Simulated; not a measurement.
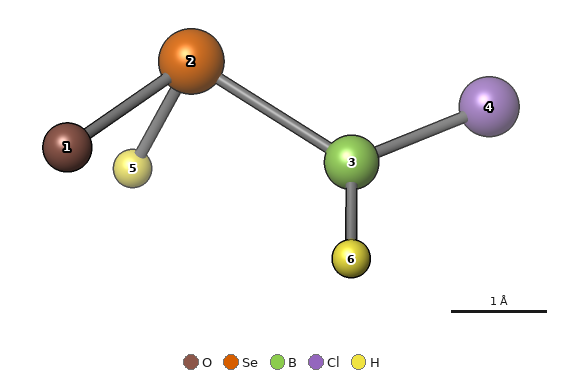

The input geometry (ball-and-stick view, seen at a tilt; atoms are numbered from 1 in the order of the input). Bond lengths as drawn: B–Cl 1.76 Å, B–H 1.21 Å, B–Se 2.01 Å, H–Se 1.51 Å and O–Se 1.79 Å.

# Molecular dynamics of BH$_{2}$SeClO (part 1 of 3)

System: BH$_{2}$SeClO.
Method: RKS revPBE-D4/def2-SVP.

It belongs to a series of runs on one base structure; here: dynamics from the highest image of the converged band. Figures and captions count atoms from 1; the log counts them from 0 in places.

Input:
```yaml
crystal:
  periodic: [false, false, false]
  atoms:
    - { symbol: O, position_ang: [0.33556, 2.165853, -0.160334] }
    - { symbol: Se, position_ang: [0.658695, 0.547406, -0.862174] }
    - { symbol: B, position_ang: [0.032824, -0.811377, 0.473134] }
    - { symbol: Cl, position_ang: [0.122174, -2.507656, 0.021382] }
    - { symbol: H, position_ang: [-0.750721, 1.058258, -1.016216] }
    - { symbol: H, position_ang: [-0.398543, -0.452485, 1.544218] }
basis:
  gaussian: { orbitals: def2-SVP }
hamiltonian:
  xc: revpbe
  dispersion: d4
md:
  timestep: 0.5
  n_steps: 200
  ensemble: nve
  temperature: 300.0
  initial_velocities: maxwell_boltzmann
  seed: 7808
```

Hardware: 2 threads of Intel Xeon (Sapphire Rapids), 16 GiB of memory available, shared host.

Launch command:
```bash
dft run input.yaml --threads 2 --pin off --max-ram 3072MiB --backend cpu --events-out ev --progress --plain --runs-dir out
```

What the program printed:
```
Engine: dft, x86_64-unknown-linux-gnu
Functional definition: revPBE
  parameter kappa = 1.245
  parameter beta = 0.06672455060314922
  exchange = pbe_x(kappa = kappa, mu = beta*pi^2/3)
  correlation = pbe_c(beta = beta)
954 factors; their error is unknown
mean field evaluation 1: about -80592.8730 eV, gradient 7.0e1 eV
mean field evaluation 2: about -80415.7890 eV, gradient 1.8e2 eV
mean field evaluation 4: about -80601.0419 eV, gradient 2.9e1 eV
mean field evaluation 8: about -80603.3847 eV, gradient 1.2e0 eV
mean field evaluation 16: about -80603.2724 eV, gradient 3.2e-3 eV
mean field -80603.27238147 eV, -2962.1156251588 hartree, gradient 8.5e-5 eV, S^2 0.000000; 0 other end points of the search recorded, 0 dependent functions left out
the calculation of the forces begins
reference -80603.27241490 eV, -2962.1156263872 hartree; 33, 33 occupied and 55, 55 virtual orbitals, 954 factors
md step     0: t =     0.00 fs  T =   300.0 K  F+E_penalty+E_count = -80603.67456056 eV  E_kin = 0.155112 eV  conserved = -80603.51944856 eV  (30 SCF iters)
these checks for a lower state are left out or cut short: starts, cluster_reference, orbital_swaps, neighbouring_geometries, increment
954 factors; their error is unknown
mean field -80603.27133945 eV, -2962.1155868653 hartree, gradient 7.3e-5 eV, S^2 0.000000; 0 other end points of the search recorded, 0 dependent functions left out
the calculation of the forces begins
reference -80603.27137287 eV, -2962.1155880933 hartree; 33, 33 occupied and 55, 55 virtual orbitals, 954 factors
md step     1: t =     0.50 fs  T =   297.8 K  F+E_penalty+E_count = -80603.67342979 eV  E_kin = 0.153991 eV  conserved = -80603.51943841 eV  (28 SCF iters, 3 dispersion substeps)
[... from here on the SCF iterations and repeated set-up lines of each step are left out, up to the last step ...]
md step     2: t =     1.00 fs  T =   292.0 K  F+E_penalty+E_count = -80603.67037820 eV  E_kin = 0.150971 eV  conserved = -80603.51940708 eV  (28 SCF iters, 3 dispersion substeps)
md step     3: t =     1.50 fs  T =   283.4 K  F+E_penalty+E_count = -80603.66589939 eV  E_kin = 0.146540 eV  conserved = -80603.51935924 eV  (28 SCF iters, 3 dispersion substeps)
md step     4: t =     2.00 fs  T =   273.6 K  F+E_penalty+E_count = -80603.66074619 eV  E_kin = 0.141443 eV  conserved = -80603.51930311 eV  (28 SCF iters, 3 dispersion substeps)
md step     5: t =     2.50 fs  T =   264.1 K  F+E_penalty+E_count = -80603.65580275 eV  E_kin = 0.136554 eV  conserved = -80603.51924844 eV  (28 SCF iters, 3 dispersion substeps)
md step     6: t =     3.00 fs  T =   256.7 K  F+E_penalty+E_count = -80603.65192998 eV  E_kin = 0.132725 eV  conserved = -80603.51920460 eV  (28 SCF iters, 3 dispersion substeps)
md step     7: t =     3.50 fs  T =   252.7 K  F+E_penalty+E_count = -80603.64982238 eV  E_kin = 0.130645 eV  conserved = -80603.51917737 eV  (28 SCF iters, 3 dispersion substeps)
md step     8: t =     4.00 fs  T =   252.9 K  F+E_penalty+E_count = -80603.64991851 eV  E_kin = 0.130751 eV  conserved = -80603.51916730 eV  (28 SCF iters, 3 dispersion substeps)
md step     9: t =     4.50 fs  T =   257.7 K  F+E_penalty+E_count = -80603.65239251 eV  E_kin = 0.133223 eV  conserved = -80603.51916935 eV  (28 SCF iters, 3 dispersion substeps)
md step    10: t =     5.00 fs  T =   267.0 K  F+E_penalty+E_count = -80603.65723080 eV  E_kin = 0.138056 eV  conserved = -80603.51917438 eV  (28 SCF iters, 3 dispersion substeps)
md step    11: t =     5.50 fs  T =   280.8 K  F+E_penalty+E_count = -80603.66437277 eV  E_kin = 0.145201 eV  conserved = -80603.51917158 eV  (28 SCF iters, 3 dispersion substeps)
md step    12: t =     6.00 fs  T =   299.3 K  F+E_penalty+E_count = -80603.67387854 eV  E_kin = 0.154728 eV  conserved = -80603.51915099 eV  (28 SCF iters, 3 dispersion substeps)
md step    13: t =     6.50 fs  T =   323.0 K  F+E_penalty+E_count = -80603.68608525 eV  E_kin = 0.166980 eV  conserved = -80603.51910503 eV  (28 SCF iters, 3 dispersion substeps)
md step    14: t =     7.00 fs  T =   353.4 K  F+E_penalty+E_count = -80603.70172725 eV  E_kin = 0.182698 eV  conserved = -80603.51902895 eV  (28 SCF iters, 3 dispersion substeps)
md step    15: t =     7.50 fs  T =   392.8 K  F+E_penalty+E_count = -80603.72201373 eV  E_kin = 0.203094 eV  conserved = -80603.51892006 eV  (28 SCF iters, 3 dispersion substeps)
md step    16: t =     8.00 fs  T =   444.6 K  F+E_penalty+E_count = -80603.74867665 eV  E_kin = 0.229901 eV  conserved = -80603.51877559 eV  (29 SCF iters, 3 dispersion substeps)
md step    17: t =     8.50 fs  T =   513.4 K  F+E_penalty+E_count = -80603.78401601 eV  E_kin = 0.265426 eV  conserved = -80603.51859015 eV  (29 SCF iters, 3 dispersion substeps)
md step    18: t =     9.00 fs  T =   604.6 K  F+E_penalty+E_count = -80603.83097799 eV  E_kin = 0.312623 eV  conserved = -80603.51835548 eV  (29 SCF iters, 3 dispersion substeps)
md step    19: t =     9.50 fs  T =   725.7 K  F+E_penalty+E_count = -80603.89329291 eV  E_kin = 0.375236 eV  conserved = -80603.51805716 eV  (30 SCF iters, 3 dispersion substeps)
md step    20: t =    10.00 fs  T =   885.9 K  F+E_penalty+E_count = -80603.97570253 eV  E_kin = 0.458029 eV  conserved = -80603.51767347 eV  (30 SCF iters, 3 dispersion substeps)
md step    21: t =    10.50 fs  T =  1096.8 K  F+E_penalty+E_count = -80604.08428543 eV  E_kin = 0.567103 eV  conserved = -80603.51718252 eV  (31 SCF iters, 3 dispersion substeps)
md step    22: t =    11.00 fs  T =  1373.7 K  F+E_penalty+E_count = -80604.22682104 eV  E_kin = 0.710246 eV  conserved = -80603.51657499 eV  (31 SCF iters, 3 dispersion substeps)
md step    23: t =    11.50 fs  T =  1735.1 K  F+E_penalty+E_count = -80604.41299615 eV  E_kin = 0.897099 eV  conserved = -80603.51589726 eV  (31 SCF iters, 3 dispersion substeps)
md step    24: t =    12.00 fs  T =  2201.9 K  F+E_penalty+E_count = -80604.65381815 eV  E_kin = 1.138461 eV  conserved = -80603.51535681 eV  (31 SCF iters, 3 dispersion substeps)
md step    25: t =    12.50 fs  T =  2791.0 K  F+E_penalty+E_count = -80604.95857218 eV  E_kin = 1.443033 eV  conserved = -80603.51553922 eV  (32 SCF iters, 5 dispersion substeps)
md step    26: t =    13.00 fs  T =  3499.0 K  F+E_penalty+E_count = -80605.32682705 eV  E_kin = 1.809134 eV  conserved = -80603.51769342 eV  (30 SCF iters, 5 dispersion substeps)
md step    27: t =    13.50 fs  T =  4271.7 K  F+E_penalty+E_count = -80605.73247930 eV  E_kin = 2.208654 eV  conserved = -80603.52382550 eV  (30 SCF iters, 5 dispersion substeps)
md step    28: t =    14.00 fs  T =  4953.0 K  F+E_penalty+E_count = -80606.09606212 eV  E_kin = 2.560904 eV  conserved = -80603.53515836 eV  (30 SCF iters, 5 dispersion substeps)
md step    29: t =    14.50 fs  T =  5282.9 K  F+E_penalty+E_count = -80606.27732393 eV  E_kin = 2.731474 eV  conserved = -80603.54585033 eV  (30 SCF iters, 5 dispersion substeps)
md step    30: t =    15.00 fs  T =  5101.1 K  F+E_penalty+E_count = -80606.17307934 eV  E_kin = 2.637476 eV  conserved = -80603.53560306 eV  (29 SCF iters, 5 dispersion substeps)
md step    31: t =    15.50 fs  T =  4775.6 K  F+E_penalty+E_count = -80605.97098493 eV  E_kin = 2.469179 eV  conserved = -80603.50180551 eV  (29 SCF iters, 5 dispersion substeps)
md step    32: t =    16.00 fs  T =  5015.8 K  F+E_penalty+E_count = -80606.09777703 eV  E_kin = 2.593355 eV  conserved = -80603.50442237 eV  (29 SCF iters, 5 dispersion substeps)
md step    33: t =    16.50 fs  T =  5755.9 K  F+E_penalty+E_count = -80606.51655835 eV  E_kin = 2.976015 eV  conserved = -80603.54054307 eV  (29 SCF iters, 5 dispersion substeps)
md step    34: t =    17.00 fs  T =  6215.4 K  F+E_penalty+E_count = -80606.76443048 eV  E_kin = 3.213615 eV  conserved = -80603.55081528 eV  (30 SCF iters, 5 dispersion substeps)
md step    35: t =    17.50 fs  T =  6027.8 K  F+E_penalty+E_count = -80606.65662066 eV  E_kin = 3.116600 eV  conserved = -80603.54002075 eV  (30 SCF iters, 5 dispersion substeps)
md step    36: t =    18.00 fs  T =  5372.0 K  F+E_penalty+E_count = -80606.30577488 eV  E_kin = 2.777556 eV  conserved = -80603.52821907 eV  (31 SCF iters, 5 dispersion substeps)
md step    37: t =    18.50 fs  T =  4536.9 K  F+E_penalty+E_count = -80605.86681349 eV  E_kin = 2.345783 eV  conserved = -80603.52103096 eV  (31 SCF iters, 5 dispersion substeps)
md step    38: t =    19.00 fs  T =  3711.1 K  F+E_penalty+E_count = -80605.43705664 eV  E_kin = 1.918770 eV  conserved = -80603.51828651 eV  (31 SCF iters, 5 dispersion substeps)
md step    39: t =    19.50 fs  T =  2961.0 K  F+E_penalty+E_count = -80605.04779802 eV  E_kin = 1.530936 eV  conserved = -80603.51686241 eV  (30 SCF iters, 5 dispersion substeps)
md step    40: t =    20.00 fs  T =  2324.8 K  F+E_penalty+E_count = -80604.71869461 eV  E_kin = 1.202014 eV  conserved = -80603.51668018 eV  (30 SCF iters, 5 dispersion substeps)
md step    41: t =    20.50 fs  T =  1809.9 K  F+E_penalty+E_count = -80604.45272714 eV  E_kin = 0.935805 eV  conserved = -80603.51692221 eV  (30 SCF iters, 5 dispersion substeps)
md step    42: t =    21.00 fs  T =  1407.9 K  F+E_penalty+E_count = -80604.24520555 eV  E_kin = 0.727957 eV  conserved = -80603.51724898 eV  (33 SCF iters, 5 dispersion substeps)
md step    43: t =    21.50 fs  T =  1107.9 K  F+E_penalty+E_count = -80604.09035048 eV  E_kin = 0.572827 eV  conserved = -80603.51752349 eV  (32 SCF iters, 5 dispersion substeps)
md step    44: t =    22.00 fs  T =   900.8 K  F+E_penalty+E_count = -80603.98344407 eV  E_kin = 0.465754 eV  conserved = -80603.51769050 eV  (30 SCF iters, 5 dispersion substeps)
md step    45: t =    22.50 fs  T =   781.2 K  F+E_penalty+E_count = -80603.92164315 eV  E_kin = 0.403918 eV  conserved = -80603.51772495 eV  (31 SCF iters, 5 dispersion substeps)
md step    46: t =    23.00 fs  T =   748.0 K  F+E_penalty+E_count = -80603.90434023 eV  E_kin = 0.386732 eV  conserved = -80603.51760853 eV  (31 SCF iters, 5 dispersion substeps)
md step    47: t =    23.50 fs  T =   804.8 K  F+E_penalty+E_count = -80603.93342292 eV  E_kin = 0.416099 eV  conserved = -80603.51732383 eV  (31 SCF iters, 5 dispersion substeps)
md step    48: t =    24.00 fs  T =   960.6 K  F+E_penalty+E_count = -80604.01351578 eV  E_kin = 0.496650 eV  conserved = -80603.51686555 eV  (31 SCF iters, 5 dispersion substeps)
md step    49: t =    24.50 fs  T =  1229.6 K  F+E_penalty+E_count = -80604.15202978 eV  E_kin = 0.635748 eV  conserved = -80603.51628226 eV  (32 SCF iters, 5 dispersion substeps)
md step    50: t =    25.00 fs  T =  1629.6 K  F+E_penalty+E_count = -80604.35835536 eV  E_kin = 0.842566 eV  conserved = -80603.51578960 eV  (32 SCF iters, 5 dispersion substeps)
md step    51: t =    25.50 fs  T =  2173.7 K  F+E_penalty+E_count = -80604.63997606 eV  E_kin = 1.123879 eV  conserved = -80603.51609752 eV  (32 SCF iters, 5 dispersion substeps)
md step    52: t =    26.00 fs  T =  2846.7 K  F+E_penalty+E_count = -80604.98991297 eV  E_kin = 1.471853 eV  conserved = -80603.51806020 eV  (32 SCF iters, 5 dispersion substeps)
md step    53: t =    26.50 fs  T =  3599.1 K  F+E_penalty+E_count = -80605.38625434 eV  E_kin = 1.860858 eV  conserved = -80603.52539644 eV  (31 SCF iters, 5 dispersion substeps)
md step    54: t =    27.00 fs  T =  4231.4 K  F+E_penalty+E_count = -80605.73123023 eV  E_kin = 2.187789 eV  conserved = -80603.54344151 eV  (31 SCF iters, 5 dispersion substeps)
md step    55: t =    27.50 fs  T =  4265.3 K  F+E_penalty+E_count = -80605.78037080 eV  E_kin = 2.205308 eV  conserved = -80603.57506254 eV  (31 SCF iters, 5 dispersion substeps)
md step    56: t =    28.00 fs  T =  3074.3 K  F+E_penalty+E_count = -80605.17696557 eV  E_kin = 1.589540 eV  conserved = -80603.58742569 eV  (31 SCF iters, 5 dispersion substeps)
md step    57: t =    28.50 fs  T =  1021.0 K  F+E_penalty+E_count = -80604.02541203 eV  E_kin = 0.527884 eV  conserved = -80603.49752827 eV  (30 SCF iters, 5 dispersion substeps)
md step    58: t =    29.00 fs  T =   512.8 K  F+E_penalty+E_count = -80603.71712484 eV  E_kin = 0.265133 eV  conserved = -80603.45199223 eV  (30 SCF iters, 5 dispersion substeps)
md step    59: t =    29.50 fs  T =  2393.7 K  F+E_penalty+E_count = -80604.80233878 eV  E_kin = 1.237657 eV  conserved = -80603.56468226 eV  (29 SCF iters, 5 dispersion substeps)
md step    60: t =    30.00 fs  T =  4236.6 K  F+E_penalty+E_count = -80605.77883842 eV  E_kin = 2.190514 eV  conserved = -80603.58832490 eV  (31 SCF iters, 5 dispersion substeps)
md step    61: t =    30.50 fs  T =  4746.3 K  F+E_penalty+E_count = -80606.01057922 eV  E_kin = 2.454044 eV  conserved = -80603.55653497 eV  (31 SCF iters, 5 dispersion substeps)
md step    62: t =    31.00 fs  T =  4354.1 K  F+E_penalty+E_count = -80605.78360279 eV  E_kin = 2.251258 eV  conserved = -80603.53234524 eV  (30 SCF iters, 5 dispersion substeps)
md step    63: t =    31.50 fs  T =  3650.6 K  F+E_penalty+E_count = -80605.40868486 eV  E_kin = 1.887523 eV  conserved = -80603.52116196 eV  (30 SCF iters, 5 dispersion substeps)
md step    64: t =    32.00 fs  T =  2944.2 K  F+E_penalty+E_count = -80605.04017248 eV  E_kin = 1.522286 eV  conserved = -80603.51788643 eV  (31 SCF iters, 5 dispersion substeps)
md step    65: t =    32.50 fs  T =  2324.3 K  F+E_penalty+E_count = -80604.71858058 eV  E_kin = 1.201750 eV  conserved = -80603.51683019 eV  (30 SCF iters, 5 dispersion substeps)
md step    66: t =    33.00 fs  T =  1829.1 K  F+E_penalty+E_count = -80604.46263644 eV  E_kin = 0.945702 eV  conserved = -80603.51693442 eV  (30 SCF iters, 5 dispersion substeps)
md step    67: t =    33.50 fs  T =  1458.8 K  F+E_penalty+E_count = -80604.27157419 eV  E_kin = 0.754238 eV  conserved = -80603.51733576 eV  (29 SCF iters, 5 dispersion substeps)
md step    68: t =    34.00 fs  T =  1200.8 K  F+E_penalty+E_count = -80604.13857727 eV  E_kin = 0.620849 eV  conserved = -80603.51772782 eV  (29 SCF iters, 5 dispersion substeps)
md step    69: t =    34.50 fs  T =  1042.5 K  F+E_penalty+E_count = -80604.05704690 eV  E_kin = 0.539030 eV  conserved = -80603.51801665 eV  (30 SCF iters, 5 dispersion substeps)
md step    70: t =    35.00 fs  T =   974.7 K  F+E_penalty+E_count = -80604.02213310 eV  E_kin = 0.503949 eV  conserved = -80603.51818360 eV  (28 SCF iters, 5 dispersion substeps)
md step    71: t =    35.50 fs  T =   991.8 K  F+E_penalty+E_count = -80604.03103653 eV  E_kin = 0.512805 eV  conserved = -80603.51823196 eV  (28 SCF iters, 5 dispersion substeps)
md step    72: t =    36.00 fs  T =  1092.4 K  F+E_penalty+E_count = -80604.08297014 eV  E_kin = 0.564802 eV  conserved = -80603.51816788 eV  (27 SCF iters, 5 dispersion substeps)
md step    73: t =    36.50 fs  T =  1278.6 K  F+E_penalty+E_count = -80604.17907236 eV  E_kin = 0.661074 eV  conserved = -80603.51799791 eV  (27 SCF iters, 5 dispersion substeps)
md step    74: t =    37.00 fs  T =  1556.1 K  F+E_penalty+E_count = -80604.32231959 eV  E_kin = 0.804584 eV  conserved = -80603.51773572 eV  (27 SCF iters, 5 dispersion substeps)
md step    75: t =    37.50 fs  T =  1933.9 K  F+E_penalty+E_count = -80604.51733377 eV  E_kin = 0.999911 eV  conserved = -80603.51742258 eV  (27 SCF iters, 5 dispersion substeps)
md step    76: t =    38.00 fs  T =  2422.7 K  F+E_penalty+E_count = -80604.76978172 eV  E_kin = 1.252611 eV  conserved = -80603.51717100 eV  (27 SCF iters, 5 dispersion substeps)
md step    77: t =    38.50 fs  T =  3031.5 K  F+E_penalty+E_count = -80605.08467518 eV  E_kin = 1.567418 eV  conserved = -80603.51725756 eV  (27 SCF iters, 5 dispersion substeps)
md step    78: t =    39.00 fs  T =  3758.3 K  F+E_penalty+E_count = -80605.46153109 eV  E_kin = 1.943201 eV  conserved = -80603.51833049 eV  (27 SCF iters, 5 dispersion substeps)
md step    79: t =    39.50 fs  T =  4561.7 K  F+E_penalty+E_count = -80605.88005125 eV  E_kin = 2.358573 eV  conserved = -80603.52147787 eV  (27 SCF iters, 5 dispersion substeps)
md step    80: t =    40.00 fs  T =  5373.7 K  F+E_penalty+E_count = -80606.30709106 eV  E_kin = 2.778427 eV  conserved = -80603.52866376 eV  (27 SCF iters, 5 dispersion substeps)
md step    81: t =    40.50 fs  T =  6009.8 K  F+E_penalty+E_count = -80606.64996394 eV  E_kin = 3.107299 eV  conserved = -80603.54266534 eV  (30 SCF iters, 5 dispersion substeps)
md step    82: t =    41.00 fs  T =  6108.5 K  F+E_penalty+E_count = -80606.71916180 eV  E_kin = 3.158314 eV  conserved = -80603.56084812 eV  (29 SCF iters, 5 dispersion substeps)
md step    83: t =    41.50 fs  T =  5323.0 K  F+E_penalty+E_count = -80606.31155310 eV  E_kin = 2.752183 eV  conserved = -80603.55937054 eV  (30 SCF iters, 5 dispersion substeps)
md step    84: t =    42.00 fs  T =  3952.7 K  F+E_penalty+E_count = -80605.55253666 eV  E_kin = 2.043718 eV  conserved = -80603.50881856 eV  (30 SCF iters, 5 dispersion substeps)
md step    85: t =    42.50 fs  T =  3223.6 K  F+E_penalty+E_count = -80605.15113795 eV  E_kin = 1.666753 eV  conserved = -80603.48438449 eV  (30 SCF iters, 5 dispersion substeps)
md step    86: t =    43.00 fs  T =  3640.7 K  F+E_penalty+E_count = -80605.41538098 eV  E_kin = 1.882392 eV  conserved = -80603.53298887 eV  (29 SCF iters, 5 dispersion substeps)
md step    87: t =    43.50 fs  T =  4208.7 K  F+E_penalty+E_count = -80605.72983733 eV  E_kin = 2.176045 eV  conserved = -80603.55379256 eV  (30 SCF iters, 5 dispersion substeps)
md step    88: t =    44.00 fs  T =  4197.1 K  F+E_penalty+E_count = -80605.71095357 eV  E_kin = 2.170049 eV  conserved = -80603.54090430 eV  (29 SCF iters, 5 dispersion substeps)
md step    89: t =    44.50 fs  T =  3720.9 K  F+E_penalty+E_count = -80605.45055181 eV  E_kin = 1.923872 eV  conserved = -80603.52667955 eV  (30 SCF iters, 5 dispersion substeps)
md step    90: t =    45.00 fs  T =  3091.0 K  F+E_penalty+E_count = -80605.11764412 eV  E_kin = 1.598162 eV  conserved = -80603.51948231 eV  (30 SCF iters, 5 dispersion substeps)
md step    91: t =    45.50 fs  T =  2491.9 K  F+E_penalty+E_count = -80604.80555014 eV  E_kin = 1.288428 eV  conserved = -80603.51712166 eV  (30 SCF iters, 5 dispersion substeps)
md step    92: t =    46.00 fs  T =  1985.8 K  F+E_penalty+E_count = -80604.54364384 eV  E_kin = 1.026746 eV  conserved = -80603.51689784 eV  (30 SCF iters, 5 dispersion substeps)
md step    93: t =    46.50 fs  T =  1577.9 K  F+E_penalty+E_count = -80604.33322827 eV  E_kin = 0.815860 eV  conserved = -80603.51736845 eV  (29 SCF iters, 5 dispersion substeps)
md step    94: t =    47.00 fs  T =  1254.3 K  F+E_penalty+E_count = -80604.16646430 eV  E_kin = 0.648542 eV  conserved = -80603.51792241 eV  (29 SCF iters, 5 dispersion substeps)
md step    95: t =    47.50 fs  T =   998.1 K  F+E_penalty+E_count = -80604.03441100 eV  E_kin = 0.516044 eV  conserved = -80603.51836698 eV  (29 SCF iters, 5 dispersion substeps)
md step    96: t =    48.00 fs  T =   795.5 K  F+E_penalty+E_count = -80603.92996143 eV  E_kin = 0.411288 eV  conserved = -80603.51867387 eV  (30 SCF iters, 5 dispersion substeps)
md step    97: t =    48.50 fs  T =   637.0 K  F+E_penalty+E_count = -80603.84821582 eV  E_kin = 0.329349 eV  conserved = -80603.51886643 eV  (30 SCF iters, 5 dispersion substeps)
md step    98: t =    49.00 fs  T =   516.6 K  F+E_penalty+E_count = -80603.78608093 eV  E_kin = 0.267103 eV  conserved = -80603.51897773 eV  (28 SCF iters, 5 dispersion substeps)
md step    99: t =    49.50 fs  T =   430.8 K  F+E_penalty+E_count = -80603.74175451 eV  E_kin = 0.222720 eV  conserved = -80603.51903451 eV  (28 SCF iters, 5 dispersion substeps)
md step   100: t =    50.00 fs  T =   377.6 K  F+E_penalty+E_count = -80603.71430248 eV  E_kin = 0.195247 eV  conserved = -80603.51905591 eV  (28 SCF iters, 5 dispersion substeps)
md step   101: t =    50.50 fs  T =   356.5 K  F+E_penalty+E_count = -80603.70336009 eV  E_kin = 0.184306 eV  conserved = -80603.51905368 eV  (28 SCF iters, 5 dispersion substeps)
md step   102: t =    51.00 fs  T =   367.3 K  F+E_penalty+E_count = -80603.70894743 eV  E_kin = 0.189914 eV  conserved = -80603.51903348 eV  (28 SCF iters, 5 dispersion substeps)
```

Time and hardware: the revPBE-D4/def2-SVP dynamics run behind this (6 atoms in its input) took 4 min of wall time on 2 threads of Intel Xeon Platinum 8488C (Sapphire Rapids). The machine was shared with other jobs. The program was a development build.
